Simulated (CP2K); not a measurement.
# C2H2N (SMILES [CH2]C#N): MNDO

Aim: the vertical ionisation energy of C2H2N at MNDO, from 2 runs. 

The calculation is run with CP2K 2026.2.

3 further runs of the same task are left out: 1 that didn't finish, 2 set aside as unsound or not needed.

## Step 1: Starting point

C2H2N has 5 atoms, charge 0, and is taken as a doublet. SMILES: `[CH2]C#N`. Geometry: relaxed at PBE0-D4/def2-TZVP.

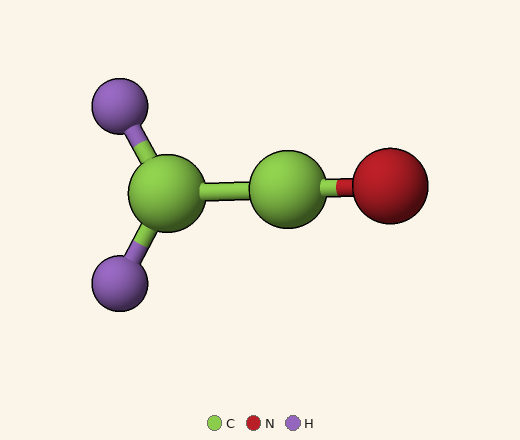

The structure, seen from a chosen angle (carbon green, nitrogen red, hydrogen purple).

## Step 2: Energy and gradient at MNDO

Input file molecule.inp:

```
&GLOBAL
    PROJECT_NAME molecule
    RUN_TYPE ENERGY_FORCE
    PRINT_LEVEL MEDIUM
&END GLOBAL
&FORCE_EVAL
    METHOD Quickstep
    &DFT
        MULTIPLICITY 2
        UKS T
        # Quickstep
        &QS
            METHOD MNDO
            EPS_DEFAULT 1.0E-10
            &SE
                &COULOMB
                    CUTOFF [angstrom] 50
                    RC_RANGE [angstrom] 0
                &END COULOMB
                &EXCHANGE
                    CUTOFF [angstrom] 50
                    RC_RANGE [angstrom] 0
                &END EXCHANGE
            &END SE
        &END QS
        # isolated system
        &POISSON
            PERIODIC NONE
            POISSON_SOLVER ANALYTIC
        &END POISSON
        # self-consistent field
        &SCF
            SCF_GUESS ATOMIC
            EPS_SCF 1.0E-06
            MAX_SCF 100
            ADDED_MOS 8
            &DIAGONALIZATION
                ALGORITHM STANDARD
            &END DIAGONALIZATION
            &MIXING
                METHOD DIRECT_P_MIXING
                ALPHA 0.4
            &END MIXING
        &END SCF
        &PRINT
            &MOMENTS
                PERIODIC F
                REFERENCE COM
                MAX_MOMENT 1
            &END MOMENTS
            &MO ON
                ENERGIES T
                OCCUPATION_NUMBERS T
                NDIGITS 6
                &EACH
                    QS_SCF 0
                &END EACH
                ADD_LAST NUMERIC
            &END MO
            &HIRSHFELD OFF
            &END HIRSHFELD
        &END PRINT
    &END DFT
    &SUBSYS
        &CELL
            ABC 10.3 10.6 9.9
            PERIODIC NONE
        &END CELL
        &COORD
            UNIT bohr
            C     -0.5742878     0.6462863    -0.5997991
            C      0.8656835    -0.9902165     0.8184404
            N      2.0843679    -2.3751968     2.0187944
            H     -2.1866021    -0.0512116    -1.6433058
            H     -0.0948643     2.6310657    -0.6719866
        &END COORD
        &TOPOLOGY
            &CENTER_COORDINATES
            &END CENTER_COORDINATES
        &END TOPOLOGY
    &END SUBSYS
    # extra output
    &PRINT
        &FORCES ON
        &END FORCES
    &END PRINT
&END FORCE_EVAL
```

Started as:

```console
$ OMP_NUM_THREADS=1 cp2k.psmp -i molecule.inp -o molecule.out
```

Standard output:

```text
CP2K| version string:                                       CP2K version 2026.2
[...]
 GLOBAL| Method name                                                        CP2K
[...]
 GLOBAL| Run type                                                   ENERGY_FORCE
[...]
 *** WARNING in qs_environment.F:2191 :: More ADDED_MOs requested for beta ***
 *** spin than available.                                                  ***
 *** WARNING in qs_environment.F:2210 :: More added MOs requested than     ***
 *** available. The full set of unoccupied MOs will be used. Use           ***
 *** 'ADDED_MOS -1' to always use all available MOs and to get rid of this ***
[...]
                             - Atoms:                                          5
[...]
                             - Spherical basis functions:                     14
[...]
 Number of electrons:                                                          8
[...]
     1 P_Mix/Diag. 0.40E+00    0.0     0.37524070       -13.3403133397 -1.33E+01
[...]
    18 DIIS/Diag.  0.62E-06    0.0     0.00000071       -17.9883237407 -1.44E-11
  *** SCF run converged in    18 steps ***
  Core-core repulsion energy [eV]:                            612.09656848113275
  Core Hamiltonian energy [eV]:                              -764.43980586884629
  Two-electron integral energy [eV]:                         -674.28788971061545
  Electronic energy [eV]:                                   -1101.58375072415402
  Total energy [eV]:                                         -489.48718224302121
  Atomic reference energy [eV]:                               491.61980352363543
  Heat of formation [kcal/mol]:                                49.17941894540544
[...]
 SE_DIPOLE| Moment [Debye]          1.38341428      -1.57219815       1.36255403
 SE_DIPOLE| Derivative [a.u.]       0.00000000       0.00000000       0.00000000
 ENERGY| Total FORCE_EVAL ( QS ) energy [hartree]            -17.988323740662828
 FORCES| Atomic forces [hartree/bohr]
 FORCES|   Atom     x               y               z               |f|
 FORCES|      1 -1.22663583E-02  1.38722673E-02 -1.20664822E-02   2.21021117E-02
 FORCES|      2  8.85671438E-03 -1.00643970E-02  8.72505411E-03   1.59956259E-02
 FORCES|      3  7.89795264E-03 -8.97668753E-03  7.77765736E-03   1.42636085E-02
 FORCES|      4 -2.83387940E-03  1.80916973E-03 -2.48786575E-03   4.18251641E-03
 FORCES|      5 -1.65442931E-03  3.35964751E-03 -1.94836348E-03   4.22143199E-03
 FORCES| Sum    -3.43475248E-16  1.38777878E-16 -4.16333634E-17
 FORCES| Total atomic force                                       3.72783962E-16
[...]
```

Run time: 0.24 s. Hardware: 1 thread of Arm Neoverse V2, shared host.

## Step 3: The singlet cation at the same level

Input file qs.inp:

```
&GLOBAL
  PROJECT qs
  RUN_TYPE ENERGY_FORCE
  PRINT_LEVEL MEDIUM
&END GLOBAL

&FORCE_EVAL
  METHOD Quickstep
  &DFT
    CHARGE 1
    MULTIPLICITY 1
    ! Quickstep
    &QS
      METHOD MNDO
      EPS_DEFAULT 1.0E-10
      &SE
        &COULOMB
          CUTOFF [angstrom] 50
          RC_RANGE [angstrom] 0
        &END COULOMB
        &EXCHANGE
          CUTOFF [angstrom] 50
          RC_RANGE [angstrom] 0
        &END EXCHANGE
      &END SE
    &END QS
    &POISSON
      PERIODIC NONE
      POISSON_SOLVER ANALYTIC
    &END POISSON
    &SCF
      SCF_GUESS ATOMIC
      EPS_SCF 1.0E-06
      MAX_SCF 80
      &DIAGONALIZATION
        ALGORITHM STANDARD
      &END DIAGONALIZATION
      &MIXING
        METHOD DIRECT_P_MIXING
        ALPHA 0.4
      &END MIXING
    &END SCF
    &PRINT
      &MOMENTS
        PERIODIC F
        REFERENCE COM
        MAX_MOMENT 1
      &END MOMENTS
      &MO ON
        ENERGIES T
        OCCUPATION_NUMBERS T
        NDIGITS 6
        &EACH
          QS_SCF 0
        &END EACH
        ADD_LAST NUMERIC
      &END MO
      &HIRSHFELD OFF
      &END HIRSHFELD
    &END PRINT
  &END DFT
  ! atoms, cell and kinds
  &SUBSYS
    &CELL
      ABC [angstrom] 10.3 10.6 9.9
      PERIODIC NONE
    &END CELL
    &COORD
      UNIT bohr
      C     -0.5742878     0.6462863    -0.5997991
      C      0.8656835    -0.9902165     0.8184404
      N      2.0843679    -2.3751968     2.0187944
      H     -2.1866021    -0.0512116    -1.6433058
      H     -0.0948643     2.6310657    -0.6719866
    &END COORD
    &TOPOLOGY
      &CENTER_COORDINATES
      &END CENTER_COORDINATES
    &END TOPOLOGY
  &END SUBSYS
  &PRINT
    &FORCES ON
    &END FORCES
  &END PRINT
&END FORCE_EVAL
```

Started as:

```console
$ OMP_NUM_THREADS=1 cp2k.psmp qs.inp > qs.out
```

Standard output:

```text
CP2K| version string:                                       CP2K version 2026.2
[...]
 GLOBAL| Method name                                                        CP2K
[...]
 GLOBAL| Run type                                                   ENERGY_FORCE
[...]
                             - Atoms:                                          5
[...]
                             - Spherical basis functions:                     14
[...]
 Number of electrons:                                                         14
[...]
     1 P_Mix/Diag. 0.40E+00    0.0     0.73240965       -12.8813624675 -1.29E+01
[...]
    15 DIIS/Diag.  0.30E-06    0.0     0.00000061       -17.6233426207 -5.94E-11
  *** SCF run converged in    15 steps ***
  Core-core repulsion energy [eV]:                            612.09656848113275
  Core Hamiltonian energy [eV]:                              -722.50372717756352
  Two-electron integral energy [eV]:                         -738.29676438111630
  Electronic energy [eV]:                                   -1091.65210936812173
  Total energy [eV]:                                         -479.55554088698892
  Atomic reference energy [eV]:                               491.61980352363543
  Heat of formation [kcal/mol]:                               278.20852763138896
[...]
 SE_DIPOLE| Moment [Debye]          2.98612346      -3.39355484       2.94106594
 SE_DIPOLE| Derivative [a.u.]       0.00000000       0.00000000       0.00000000
 ENERGY| Total FORCE_EVAL ( QS ) energy [hartree]            -17.623342620682656
 FORCES| Atomic forces [hartree/bohr]
 FORCES|   Atom     x               y               z               |f|
 FORCES|      1 -3.62681866E-03  4.05301679E-03 -3.55627866E-03   6.49829798E-03
 FORCES|      2 -5.31420060E-03  6.04134470E-03 -5.23303038E-03   9.59808214E-03
 FORCES|      3  1.87493904E-02 -2.13090434E-02  1.84658743E-02   3.38615340E-02
 FORCES|      4 -1.09133135E-02 -2.11703531E-03 -7.62464571E-03   1.34802623E-02
 FORCES|      5  1.10494238E-03  1.33317172E-02 -2.05191958E-03   1.35338818E-02
 FORCES| Sum     1.35308431E-16  1.63064007E-16  1.94289029E-16
 FORCES| Total atomic force                                       2.87482989E-16
[...]
```

Run time: 0.22 s. Hardware: 1 thread of Arm Neoverse V2, shared host.

## Step 4: Outcome

Level: MNDO.

```
                                                 quantity           value
                              doublet C2H2N: total energy    -17.98832 Eh
                             doublet C2H2N: dipole moment          2.50 D
        doublet C2H2N: HOMO energy (highest over α and β)       -10.31 eV
         doublet C2H2N: LUMO energy (lowest over α and β)        -0.36 eV
 doublet C2H2N: heat of formation at this unrelaxed shape   49.2 kcal/mol
                  doublet C2H2N: largest force on an atom      1.137 eV/Å
                             singlet cation: total energy    -17.62334 Eh
                              singlet cation: HOMO energy       -19.84 eV
singlet cation: heat of formation at this unrelaxed shape  278.2 kcal/mol
                 singlet cation: largest force on an atom      1.741 eV/Å
       vertical ionisation energy (to the singlet cation)        9.932 eV
```

In words: The vertical ionisation energy comes to 9.93 eV (958 kJ/mol). The largest force (doublet C2H2N) is 1.14 eV/Å: the shape isn't a stationary point for this species at this level. Only the singlet of the ionised species was computed; a triplet could lie lower.
